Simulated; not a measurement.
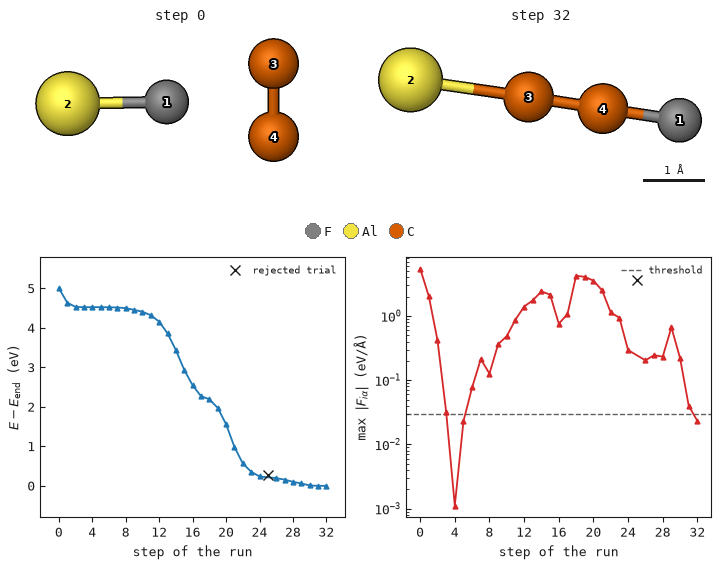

First and last geometry of a relaxation of AlC2F, with the history of the run. A ball-and-stick model, seen at a tilt.



All numbers below come from an electronic-structure code, RKS PBE-D4/def2-SVP.

Input file:
```yaml
crystal:
  periodic: [false, false, false]
  atoms:
    - {symbol: F, position_ang: [-0.075823, -0.040123, 0.464838]}
    - {symbol: Al, position_ang: [-0.336333, -0.178334, 2.061889]}
    - {symbol: C, position_ang: [0.072630, 0.728430, -1.231639]}
    - {symbol: C, position_ang: [0.339536, -0.509972, -1.295098]}
basis:
  gaussian: {orbitals: def2-SVP}
hamiltonian: {xc: pbe, dispersion: d4}
relax: {f_tol: 0.03, max_steps: 250}
```

Launched with:
```bash
dft run in.yaml --threads 2 --pin off --events-out ev --progress --plain --max-ram 4352MiB
```

> Did the run converge, and what did it change?

It converged. The largest move after the best rigid fit is that of F1, 2.54 Å. Largest moves by element: F 2.54 Å, C 1.81 Å, Al 0.51 Å. Near-neighbour distances that change, for instance: F1–Al2 1.624 → 4.489 Å, Al2–C3 3.440 → 1.968 Å, F1–C3 1.868 → 2.522 Å, F1–C4 1.868 → 1.280 Å. New bonds form, among them: Al2–C3 (3.44 → 1.97 Å), F1–C4 (1.87 → 1.28 Å). Bonds break, among them: F1–Al2 (1.62 → 4.49 Å). Over 31 accepted moves (32 points after the start) the energy falls by 5.002 eV. The largest force component goes from 5.5 to 0.023 eV/Å. The line search rejected the trial step at point 25 of the run, counted from 0. The forces were under the threshold at step 4 (counted from 0), but the run went on from there. Cost: 38 s on 2 threads of Intel Xeon Platinum 8259CL @ 2.50GHz (shared host).

| step | E − E(0), eV | largest force component, eV/Å | note |
| --- | --- | --- | --- |
| 0 | 0.0000 | 5.4658 |  |
| 1 | -0.3611 | 2.0257 |  |
| 2 | -0.4714 | 0.4189 |  |
| 3 | -0.4765 | 0.0322 |  |
| 4 | -0.4765 | 0.0011 |  |
| 5 | -0.4771 | 0.0230 |  |
| 6 | -0.4788 | 0.0775 |  |
| 7 | -0.4852 | 0.2126 |  |
| 8 | -0.5010 | 0.1266 |  |
| 9 | -0.5449 | 0.3632 |  |
| 10 | -0.5933 | 0.4858 |  |
| 11 | -0.6805 | 0.8753 |  |
| 12 | -0.8445 | 1.3993 |  |
| 13 | -1.1417 | 1.7529 |  |
| 15 | -2.0682 | 2.1530 |  |
| 16 | -2.4568 | 0.7583 |  |
| 17 | -2.7301 | 1.0627 |  |
| 18 | -2.8103 | 4.2229 |  |
| 19 | -3.0276 | 4.0714 |  |
| 20 | -3.4407 | 3.5505 |  |
| 22 | -4.4342 | 1.1346 |  |
| 23 | -4.6451 | 0.9350 |  |
| 24 | -4.7632 | 0.2947 |  |
| 25 | -4.7352 | 3.5996 | rejected |
| 26 | -4.8066 | 0.2038 |  |
| 27 | -4.8438 | 0.2453 |  |
| 29 | -4.9416 | 0.6655 |  |
| 30 | -4.9906 | 0.2210 |  |
| 31 | -5.0016 | 0.0398 |  |
| 32 | -5.0020 | 0.0232 |  |
